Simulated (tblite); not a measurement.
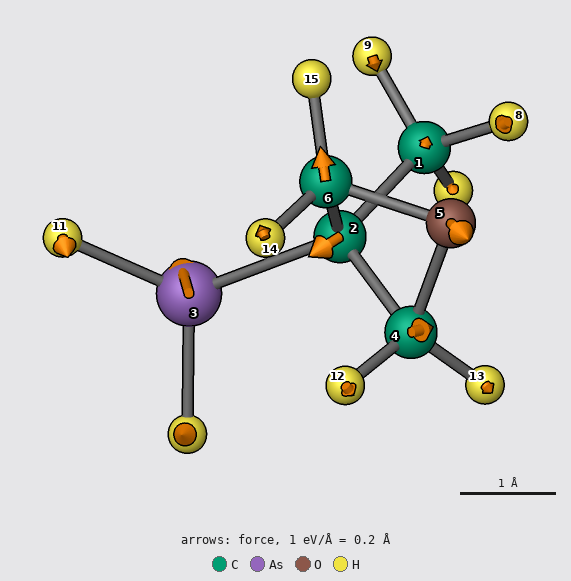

Starting geometry of C4H9AsO with the computed forces as orange arrows. A ball-and-stick model, seen from a free direction.

Method: GFN2-xTB geometry optimisation, gas phase in tblite. 

Q: What follows when this structure is relaxed?

A: It isn't relaxed: the largest force vector, on the As atom, is 4.96 eV/Å. The final displacements have little in common with the starting forces (cosine between the two patterns 0.23). The energy falls by 2.820 eV in 118 geometry steps. The atom that moves furthest after the best rigid fit is an H atom (1.58 Å). By element the largest moves are H 1.58 Å, O 1.32 Å, As 0.44 Å, C 0.20 Å. Among the contacts that change: As–C 1.929 → 2.002 Å, C–H 1.126 → 1.090 Å, As–H 1.536 → 1.506 Å, C–O 1.400 → 1.427 Å. Among the angles between lasting bonds that change: H–As–H 116.3° → 89.5°, C–As–H 117.0° → 93.7°, C–As–H 115.9° → 93.4°. Among other motions, torsion angles change about C–C by about 60°, C–O by about 55°, C–C by about 55°.

The GFN2-xTB geometry optimisation behind this (15 atoms in its input) took 0.65 s of wall time on one thread of Arm Neoverse V1, with a peak memory of 0.18 GiB. The host was shared with other jobs, which can slow a run.
